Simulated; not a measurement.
# Random alloy of the zinc-blende GaP-GaAs line, x = 0.625 (64 atoms): relaxation and levels of theory

Which bonds does the relaxation leave, and how do the Kohn-Sham gap, forces and pressure change with k-mesh and functional?

Calculated with an electronic-structure code: Kohn-Sham DFT, PBE, PAW (set soft_2), plane waves; cutoff 420 eV, Γ point, fermi-dirac smearing of 0.025 eV.

**The cell**

The cell holds 64 atoms: 32 Ga, 12 P and 20 As. Cell: a = 11.320 Å, b = 11.320 Å, c = 11.320 Å, α = 90.0°, β = 90.0°, γ = 90.0°. It derives from GaP (zinc-blende GaP-GaAs) and GaAs, repeated 2×2×2. Zinc-blende GaP-GaAs: 64 atoms, 20 of 32 P sites given to As at random, cell and internal coordinates interpolated linearly between the end members (Vegard's rule); not relaxed, displaced by a Gaussian of 0.02 Å. Lattice constants are starting values near those of PBE.

Cell and atoms were relaxed with PBE. The walk converged after 3 steps by the program's count, with a largest force component of 0.0148 eV/Å; it began at an r.m.s. force component of 0.34 eV/Å. The edges went from 11.320, 11.320, 11.320 to 11.318, 11.316, 11.318 Å, and the volume from 22.665 to 22.651 Å³ an atom (-0.1 %).

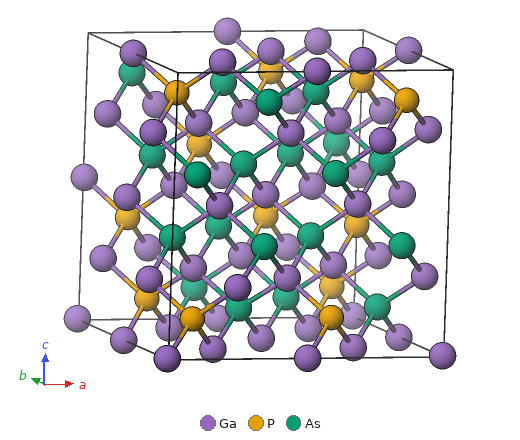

The relaxed cell. Bonds to atoms that aren't drawn are left out. Some periodic images of atoms are drawn too.

The input of the reference single point:

```yaml
crystal:
  lattice:
    - [11.31834, 0.00164, -0.00128]
    - [0.00164, 11.31645, 0.00194]
    - [-0.00128, 0.00194, 11.31833]
  atoms:
    - { symbol: Ga, position: [0.99669, 0.00259, 0.00382] }
    - { symbol: P, position: [0.12295, 0.12369, 0.12393] }
    - { symbol: Ga, position: [0.00281, 0.24675, 0.24608] }
    - { symbol: As, position: [0.12392, 0.37632, 0.37282] }
    [... 58 atom lines left out ...]
    - { symbol: Ga, position: [0.75064, 0.75117, 0.4931] }
    - { symbol: As, position: [0.8741, 0.87432, 0.62518] }
kpoints:
  mp_grid: { grid: [1, 1, 1] }
hamiltonian:
  xc: pbe
scf:
  occupations: { method: fermi_dirac, width: 0.025 }
output:
  forces: true
  stress: true
  populations: true
  dos:
    method: { smearing: { sigma: 0.08 } }
    de: 0.05
    projected: { site_lists: { As: [As], Ga: [Ga], P: [P] } }
  eigenvalues: true
  write_density: true
  write_potential: true
  volumetric_format: npy
```

**Bonds after relaxation**

Bonds by pair of elements; cutoffs follow the first minimum of g(r), held within bounds set by covalent radii, and pairs that aren't listed don't count as bonded:

```csv
pair A-B,cutoff (Å),bonds,mean length (Å),spread (Å),shortest (Å),B about A,A about B
Ga-As,2.88,80,2.48,0.008,2.46,2.5,4
Ga-P,2.83,48,2.41,0.01,2.39,1.5,4
```

How many atoms have how many bonded neighbours:

```csv
element,mean,4
As,4,20
Ga,4,32
P,4,12
```

**Levels of theory**

Single points at the relaxed geometry:

| functional | k-mesh | Kohn-Sham gap (eV) | pressure (GPa) | r.m.s. force component (eV/Å) | SCF cycles | time |
| --- | --- | --- | --- | --- | --- | --- |
| PBE | 1×1×1 | 0.611 | -0.02 | 0.005 | 9 | 38 s |
| PBE | 2×2×2 | 0.625 | -0.22 | 0.012 | 8 | 5.9 min |
| HSE06 | 1×1×1 | 1.555 | -2.05 | 0.015 | 27 | 11 min |
| r2SCAN | 1×1×1 | 1.101 | -2.62 | 0.017 | 9 | 93 s |
| PBEsol | 1×1×1 | 0.536 | -2.87 | 0.009 | 8 | 36 s |

The gap is that between the highest filled and lowest empty Kohn-Sham level on the run's k-points. Cutoffs: 420 eV for PBE, HSE06 and PBEsol; 500 eV for r2SCAN. Times come from shared hosts and are rough.

**Findings**

The Kohn-Sham gap is 0.61 eV with PBE on the 1×1×1 mesh and 0.63 eV on 2×2×2. On the 1×1×1 mesh HSE06 changes the gap by +0.94 eV against PBE. Carrying that shift over to the 2×2×2 mesh gives 0.63 + 0.94 = 1.57 eV, an estimate that takes the shift to be alike at all k-points. On the reference's mesh the gap changes with r2SCAN by +0.49 eV and PBEsol by -0.07 eV. Against the reference the pressure changes with HSE06 by -2.0 GPa, r2SCAN by -2.6 GPa and PBEsol by -2.9 GPa; a negative change means a smaller volume than PBE would take. The denser mesh moves the energy by -86.8 meV/atom and the pressure by -0.20 GPa, so the reference mesh, on which the relaxation ran, isn't converged.

Limits: All single points share the geometry relaxed with PBE. One random arrangement of the atoms on their sites. In some runs the program notes that it cut back its work space to fit the memory limit, the exchange threshold is loose for the stress and the SCF threshold is loose for the stress. Spin–orbit coupling is left out; it splits the top valence bands of compounds with Ge, As, Se, Sb or Te and narrows their gaps.

Wall times in the study that this comes from, which may hold more runs than are used here (Ga8As5P3, 64 atoms), all on 4 threads of Intel Xeon Platinum 8259CL at 2.50GHz (Skylake/Cascade Lake), shared host:

| run | level | k-mesh | cutoff | wall time |
| --- | --- | --- | --- | --- |
| SCF | PBE | 1×1×1 | 420 eV | 20 s |
| cell relaxation | PBE | 1×1×1 | 420 eV | 79 s |
| SCF and DOS | PBE | 1×1×1 | 420 eV | 38 s |
| SCF and DOS | PBE | 2×2×2 | 420 eV | 5.9 min |
| SCF and DOS | HSE06 | 1×1×1 | 420 eV | 11 min |
| SCF and DOS | r2SCAN | 1×1×1 | 500 eV | 93 s |
| SCF and DOS | PBEsol | 1×1×1 | 420 eV | 36 s |

[Logs are printed without paths, hosts, clocks, repeated set-up lines and the standing remarks that a program may print on its own settings, such as how far it seeks lower states.]

[Hosts, paths, dates, database ids (printed as entryN), source tags and the programs' standing remarks are cut or masked in the printed files.]
